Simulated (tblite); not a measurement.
## Geometry relaxation of C$_{6}$H$_{11}$NSi

- system: C$_{6}$H$_{11}$NSi
- method: GFN2-xTB geometry optimisation, gas phase (tblite 0.8.0)

It belongs to a series of runs on one base structure; here: H on C replaced by ethynyl.

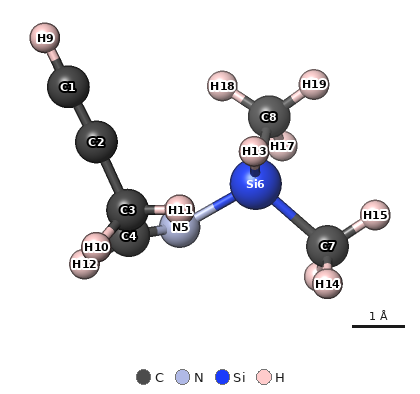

*The starting structure (ball-and-stick view, seen at a tilt; atoms are numbered from 1 in the order of the input).*

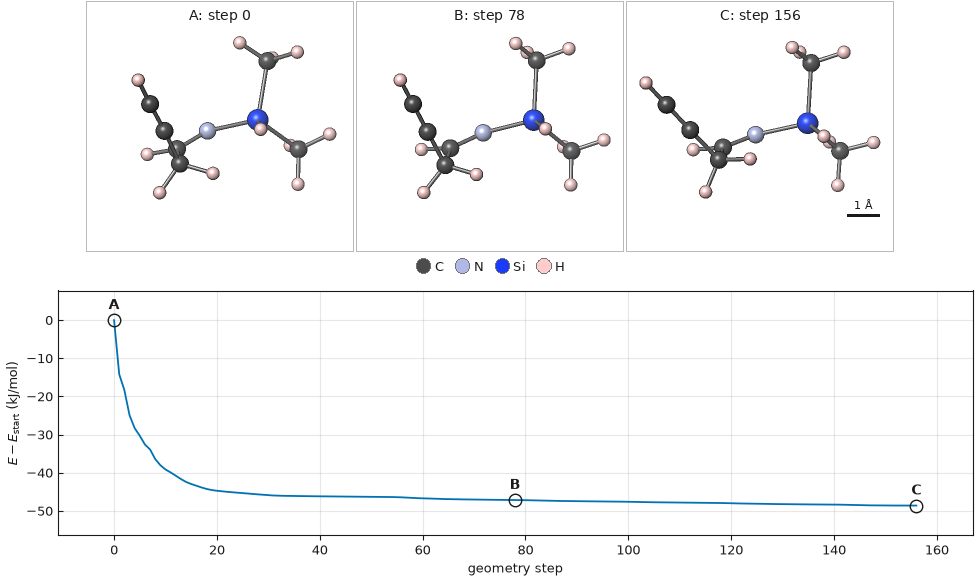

*Frames of the relaxation (ball-and-stick view, seen at a tilt) above the curves, on which the letters mark them (steps are counted from 0).*

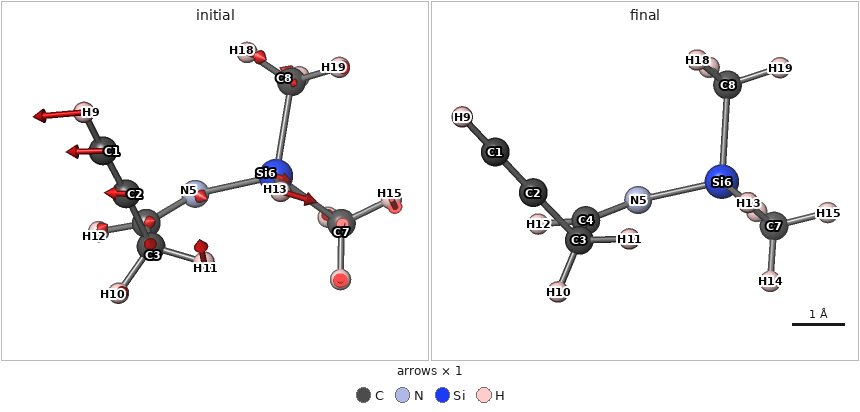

*Before (left) and after (right) the relaxation, at one scale (ball-and-stick view, seen at a tilt). The red arrows give the displacements, at true length.*

The energy falls by 48.6 kJ/mol in 156 geometry steps. The largest force component goes from 2 to 0.008 eV/Å. H9 moves most after the best rigid fit: 1.09 Å. By element the largest moves are H 1.09 Å, C 0.77 Å, N 0.40 Å, Si 0.33 Å. Among the contacts that change: N5–Si6 1.767 → 1.722 Å, C7–H16 1.126 → 1.085 Å, C7–H14 1.123 → 1.085 Å, Si6–C7 1.865 → 1.897 Å. Among the angles that change: C4–N5–Si6 124.2° → 137.2°, Si6–C8–H17 105.0° → 111.1°, C3–C4–H12 119.9° → 114.4°. (Atoms are counted from 1 in the order of the input.)

The input and output of the run follow.

Input:
```
{"job": {"kind": "relax", "xc": "GFN2-xTB", "basis": "xTB"}, "charge": 0, "multiplicity": 1}
C      3.437900     1.143400    -0.379900
C      2.727000     0.165400    -0.370900
C      1.903800    -1.044300    -0.314400
C      1.112000    -1.089700     0.932200
N     -0.076500    -0.640400     1.020400
Si    -0.956700     0.107100    -0.316600
C     -2.474100    -0.931600    -0.629600
C     -1.557800     1.776100     0.335900
H      4.040100     2.016700    -0.392000
H      2.558500    -1.946100    -0.310500
H      1.254700    -1.119700    -1.213500
H      1.544100    -1.542200     1.842000
H     -0.172300     0.308100    -1.520500
H     -2.209000    -1.884800    -1.160300
H     -3.160800    -0.286800    -1.227700
H     -2.913100    -1.208800     0.370000
H     -2.330700     1.527100     1.092400
H     -0.707900     2.330600     0.762800
H     -2.028800     2.329000    -0.512200
```

The first line tells a small driver script what to run in tblite; the rest is the geometry in Å.

Launch command:
```bash
OMP_NUM_THREADS=1 python <driver script> task.json out
```

The program's output:
```
step      E/eV     max force
  0    -625.87638    2.171
  1    -626.02336    2.344
  2    -626.06620    3.287
  3    -626.13428    1.414
  4    -626.16967    0.574
  5    -626.19048    0.294
  6    -626.21416    0.322
  7    -626.22764    0.334
  8    -626.25364    0.436
  9    -626.27037    0.418
 10    -626.28201    0.239
 11    -626.29000    0.272
 12    -626.29891    0.261
 13    -626.30791    0.296
 14    -626.31584    0.225
 15    -626.32139    0.151
 16    -626.32603    0.205
 17    -626.33081    0.226
 18    -626.33487    0.211
 19    -626.33778    0.148
 20    -626.33978    0.145
 21    -626.34130    0.139
 22    -626.34265    0.129
 23    -626.34375    0.087
 24    -626.34475    0.079
 25    -626.34593    0.097
 26    -626.34728    0.131
 27    -626.34853    0.100
 28    -626.34958    0.075
 29    -626.35059    0.070
 30    -626.35167    0.115
 31    -626.35263    0.102
 32    -626.35320    0.046
 33    -626.35351    0.041
 34    -626.35376    0.042
 35    -626.35399    0.045
 36    -626.35421    0.036
 37    -626.35440    0.032
 38    -626.35457    0.035
 39    -626.35471    0.032
 40    -626.35483    0.032
 41    -626.35495    0.035
 42    -626.35508    0.035
 43    -626.35523    0.040
 44    -626.35536    0.032
 45    -626.35548    0.036
 46    -626.35560    0.033
 47    -626.35575    0.035
 48    -626.35589    0.028
 49    -626.35602    0.026
 50    -626.35612    0.026
 51    -626.35624    0.042
 52    -626.35640    0.048
 53    -626.35657    0.037
 54    -626.35678    0.045
 55    -626.35709    0.052
 56    -626.35762    0.094
 57    -626.35841    0.125
 58    -626.35925    0.105
 59    -626.35986    0.051
 60    -626.36026    0.056
 61    -626.36063    0.082
 62    -626.36097    0.133
 63    -626.36157    0.090
 64    -626.36219    0.044
 65    -626.36248    0.046
 66    -626.36276    0.051
 67    -626.36303    0.041
 68    -626.36321    0.024
 69    -626.36333    0.028
 70    -626.36351    0.044
 71    -626.36376    0.047
 72    -626.36403    0.038
 73    -626.36422    0.029
 74    -626.36434    0.035
 75    -626.36447    0.041
 76    -626.36463    0.031
 77    -626.36479    0.036
 78    -626.36493    0.033
 79    -626.36508    0.040
 80    -626.36532    0.050
 81    -626.36567    0.042
 82    -626.36603    0.049
 83    -626.36637    0.035
 84    -626.36662    0.050
 85    -626.36692    0.050
 86    -626.36722    0.034
 87    -626.36750    0.039
 88    -626.36770    0.033
 89    -626.36790    0.046
 90    -626.36813    0.043
 91    -626.36839    0.031
 92    -626.36856    0.018
 93    -626.36863    0.015
 94    -626.36868    0.017
 95    -626.36877    0.018
 96    -626.36890    0.029
 97    -626.36905    0.026
 98    -626.36921    0.029
 99    -626.36941    0.028
100    -626.36973    0.042
101    -626.37018    0.054
102    -626.37059    0.041
103    -626.37077    0.060
104    -626.37089    0.053
105    -626.37103    0.049
106    -626.37117    0.087
107    -626.37134    0.034
108    -626.37154    0.050
109    -626.37169    0.033
110    -626.37173    0.018
111    -626.37178    0.022
112    -626.37183    0.022
113    -626.37191    0.020
114    -626.37204    0.024
115    -626.37222    0.024
116    -626.37243    0.039
117    -626.37268    0.058
118    -626.37300    0.063
119    -626.37338    0.055
120    -626.37368    0.109
121    -626.37406    0.045
122    -626.37434    0.040
123    -626.37448    0.054
124    -626.37471    0.034
125    -626.37499    0.044
126    -626.37529    0.044
127    -626.37554    0.038
128    -626.37570    0.042
129    -626.37592    0.053
130    -626.37610    0.049
131    -626.37627    0.032
132    -626.37638    0.028
133    -626.37656    0.048
134    -626.37671    0.075
135    -626.37683    0.025
136    -626.37692    0.030
137    -626.37699    0.019
138    -626.37711    0.059
139    -626.37721    0.051
140    -626.37733    0.070
141    -626.37748    0.031
142    -626.37772    0.043
143    -626.37801    0.081
144    -626.37839    0.111
145    -626.37879    0.084
146    -626.37914    0.043
147    -626.37936    0.050
148    -626.37951    0.045
149    -626.37964    0.059
150    -626.37977    0.027
151    -626.37983    0.021
152    -626.37986    0.021
153    -626.37989    0.018
154    -626.37991    0.010
155    -626.37993    0.010
156    -626.37994    0.008
```

Trajectory as extended XYZ (Å, eV, eV/Å), 6 of the 157 frames kept, from step=0 to step=156:
```
19
Properties=species:S:1:pos:R:3:forces:R:3 step=0 energy=-625.87638
C     3.4379    1.1434   -0.3799   -0.6190  -0.7490   0.0380
C     2.7270    0.1654   -0.3709    0.5180   0.5470   0.0380
C     1.9038   -1.0443   -0.3144    1.2170  -0.7500  -0.7310
C     1.1120   -1.0897    0.9322   -1.9560   0.5920   0.7340
N    -0.0765   -0.6404    1.0204    0.8420  -0.2040  -0.6760
Si   -0.9567    0.1071   -0.3166    0.6390   0.0560   1.0640
C    -2.4741   -0.9316   -0.6296   -0.5170  -0.8060   0.1160
C    -1.5578    1.7761    0.3359   -0.3030  -0.0830  -0.2110
H     4.0401    2.0167   -0.3920   -0.2680  -0.3830  -0.0240
H     2.5585   -1.9461   -0.3105   -0.0160   0.5190  -0.1380
H     1.2547   -1.1197   -1.2135    0.4290   0.1450   0.6160
H     1.5441   -1.5422    1.8420   -0.0130   0.2600  -0.4720
H    -0.1723    0.3081   -1.5205   -0.0010   0.1930  -0.4770
H    -2.2090   -1.8848   -1.1603   -0.6050   0.9890   0.3780
H    -3.1608   -0.2868   -1.2277    0.2800  -1.0420   0.5480
H    -2.9131   -1.2088    0.3700    0.1340   0.2920  -1.2580
H    -2.3307    1.5271    1.0924    0.6070   0.6840  -0.3880
H    -0.7079    2.3306    0.7628   -0.7990  -0.0290  -0.1350
H    -2.0288    2.3290   -0.5122    0.4320  -0.2290   0.9760
19
Properties=species:S:1:pos:R:3:forces:R:3 step=31 energy=-626.35263
C     3.4408    1.1040   -0.3418   -0.0100  -0.0400   0.0200
C     2.8281    0.0756   -0.3380    0.0290  -0.0100  -0.0110
C     2.0619   -1.1552   -0.3019   -0.0200   0.0060   0.0170
C     1.0842   -1.0548    0.8471    0.0160  -0.0180   0.0080
N    -0.0610   -0.5631    0.8166    0.0110  -0.0310  -0.0330
Si   -1.0422    0.1851   -0.3896    0.0960  -0.0240  -0.0230
C    -2.5177   -0.9848   -0.6280   -0.0220   0.0000  -0.0090
C    -1.5692    1.8299    0.3927   -0.0040  -0.0060  -0.0110
H     3.9941    1.9950   -0.3553   -0.0140  -0.0060  -0.0100
H     2.7353   -2.0048   -0.1558   -0.0150   0.0470  -0.0110
H     1.5169   -1.2716   -1.2420    0.0090   0.0300   0.0240
H     1.4594   -1.4344    1.8004   -0.0220   0.0220   0.0030
H    -0.4224    0.4474   -1.7082   -0.0350   0.0060   0.0230
H    -2.2327   -1.8993   -1.1381    0.0210  -0.0050  -0.0060
H    -3.2854   -0.5024   -1.2231   -0.0330  -0.0020  -0.0080
H    -2.9597   -1.2645    0.3223    0.0020   0.0110   0.0210
H    -2.2667    1.6725    1.2087    0.0030  -0.0020   0.0120
H    -0.7177    2.3751    0.7859    0.0100  -0.0010  -0.0110
H    -2.0561    2.4596   -0.3442   -0.0210   0.0220   0.0060
19
Properties=species:S:1:pos:R:3:forces:R:3 step=62 energy=-626.36097
C     3.5351    1.1036   -0.2626    0.0090   0.0090  -0.0040
C     2.8890    0.0962   -0.2714   -0.0300  -0.0100  -0.0240
C     2.0698   -1.1007   -0.2940    0.0170   0.0110  -0.0070
C     1.0709   -1.0344    0.8355    0.0100  -0.0040  -0.0120
N    -0.0942   -0.5961    0.7746    0.0140  -0.0090   0.0130
Si   -1.0745    0.1484   -0.4309   -0.1280  -0.0010   0.0360
C    -2.5772   -1.0005   -0.6307    0.0160   0.0160   0.0070
C    -1.5459    1.8060    0.3686   -0.0100   0.0410   0.0310
H     4.1148    1.9786   -0.2765   -0.0150  -0.0390   0.0330
H     2.7074   -1.9816   -0.1803   -0.0040   0.0210  -0.0170
H     1.5350   -1.1443   -1.2461    0.0290  -0.0100   0.0120
H     1.4373   -1.3986    1.7971    0.0020   0.0080   0.0210
H    -0.4902    0.3880   -1.7648    0.0090   0.0290  -0.0330
H    -2.3094   -1.9244   -1.1368   -0.0140   0.0360   0.0350
H    -3.3520   -0.5165   -1.2182    0.0250  -0.0110   0.0160
H    -3.0065   -1.2619    0.3324    0.0300   0.0060  -0.0340
H    -2.0417    1.6541    1.3249    0.0370  -0.0060  -0.0740
H    -0.6617    2.4111    0.5516   -0.0370  -0.0150  -0.0120
H    -2.2158    2.3824   -0.2645    0.0420  -0.0710   0.0140
19
Properties=species:S:1:pos:R:3:forces:R:3 step=94 energy=-626.36868
C     3.6129    1.0774   -0.1055    0.0090  -0.0020   0.0110
C     2.9425    0.0944   -0.2319   -0.0060  -0.0030   0.0000
C     2.0877   -1.0700   -0.3487   -0.0010   0.0020  -0.0050
C     1.0859   -1.0188    0.7785   -0.0020  -0.0050  -0.0050
N    -0.0870   -0.6016    0.7208    0.0000   0.0000   0.0000
Si   -1.1026    0.1250   -0.4661    0.0010   0.0110   0.0080
C    -2.6234   -1.0041   -0.5783    0.0010  -0.0030   0.0050
C    -1.5511    1.7981    0.3091    0.0120   0.0080   0.0000
H     4.2165    1.9295   -0.0116    0.0120   0.0040  -0.0050
H     2.6933   -1.9773   -0.2746   -0.0020   0.0140  -0.0040
H     1.5681   -1.0457   -1.3088    0.0020   0.0070   0.0060
H     1.4664   -1.3608    1.7435   -0.0090  -0.0110  -0.0020
H    -0.5653    0.3392   -1.8267   -0.0070   0.0060  -0.0020
H    -2.3899   -1.9487   -1.0589   -0.0030  -0.0060   0.0000
H    -3.4106   -0.5263   -1.1523    0.0030  -0.0070  -0.0060
H    -3.0192   -1.2240    0.4075   -0.0030  -0.0090   0.0120
H    -1.8367    1.6754    1.3492   -0.0070   0.0100  -0.0070
H    -0.7145    2.4895    0.2767   -0.0060  -0.0160  -0.0030
H    -2.3829    2.2582   -0.2144    0.0060   0.0010  -0.0040
19
Properties=species:S:1:pos:R:3:forces:R:3 step=125 energy=-626.37499
C     3.7741    1.0158    0.1157    0.0020  -0.0130  -0.0020
C     3.0292    0.1169   -0.1480    0.0120   0.0150   0.0110
C     2.0839   -0.9444   -0.4290   -0.0150   0.0110   0.0160
C     1.0802   -0.9881    0.6956   -0.0190   0.0050   0.0160
N    -0.1113   -0.6237    0.6596    0.0430   0.0000  -0.0100
Si   -1.1753    0.0825   -0.4959   -0.0010   0.0040  -0.0020
C    -2.6856   -1.0660   -0.4782   -0.0070  -0.0020   0.0020
C    -1.5487    1.8034    0.2131    0.0000   0.0160   0.0070
H     4.4426    1.7969    0.3231    0.0050  -0.0060   0.0010
H     2.6131   -1.8994   -0.4899    0.0100   0.0090   0.0030
H     1.5761   -0.7400   -1.3724   -0.0160  -0.0080  -0.0260
H     1.4769   -1.3587    1.6430    0.0140  -0.0090   0.0100
H    -0.7004    0.2461   -1.8871   -0.0240  -0.0110  -0.0180
H    -2.4533   -2.0393   -0.8985    0.0170  -0.0030  -0.0050
H    -3.5045   -0.6485   -1.0544    0.0040   0.0280  -0.0030
H    -3.0382   -1.2240    0.5356   -0.0130   0.0030   0.0130
H    -1.7269    1.7617    1.2828   -0.0100  -0.0230  -0.0060
H    -0.7157    2.4799    0.0469   -0.0060  -0.0050   0.0030
H    -2.4262    2.2382   -0.2544    0.0020  -0.0110  -0.0100
19
Properties=species:S:1:pos:R:3:forces:R:3 step=156 energy=-626.37994
C     3.9148    0.9521    0.2140    0.0050   0.0040   0.0000
C     3.1048    0.1361   -0.1176    0.0030   0.0000  -0.0030
C     2.0953   -0.8390   -0.4761    0.0020  -0.0020   0.0010
C     1.0999   -0.9399    0.6511   -0.0040   0.0020   0.0020
N    -0.1074   -0.6324    0.6226   -0.0050   0.0010  -0.0010
Si   -1.2147    0.0398   -0.5123    0.0020   0.0040  -0.0010
C    -2.7346   -1.0899   -0.4080    0.0020   0.0010  -0.0010
C    -1.5777    1.7761    0.1630    0.0040   0.0000   0.0000
H     4.6354    1.6660    0.4807    0.0010  -0.0050  -0.0010
H     2.5736   -1.8117   -0.6248    0.0030  -0.0060  -0.0010
H     1.5902   -0.5341   -1.3944   -0.0010   0.0030   0.0020
H     1.5186   -1.3075    1.5909    0.0010   0.0010   0.0010
H    -0.8004    0.1576   -1.9282   -0.0020  -0.0010   0.0040
H    -2.5205   -2.0854   -0.7834    0.0010  -0.0010  -0.0020
H    -3.5547   -0.6862   -0.9928    0.0000   0.0000   0.0000
H    -3.0753   -1.1911    0.6174    0.0000  -0.0020   0.0000
H    -1.8896    1.7341    1.2016   -0.0030  -0.0010  -0.0040
H    -0.6984    2.4106    0.1089   -0.0080  -0.0010  -0.0020
H    -2.3691    2.2542   -0.4050    0.0000   0.0010   0.0050
```

Results in brief:

```tsv
quantity	value
outcome	converged
total energy	−626.3799 eV
hardware	1 CPU thread, shared host
wall time	1.2 s
peak memory	0.18 GiB
```

Hardware: one thread of Arm Neoverse V1. The machine was shared with other jobs.
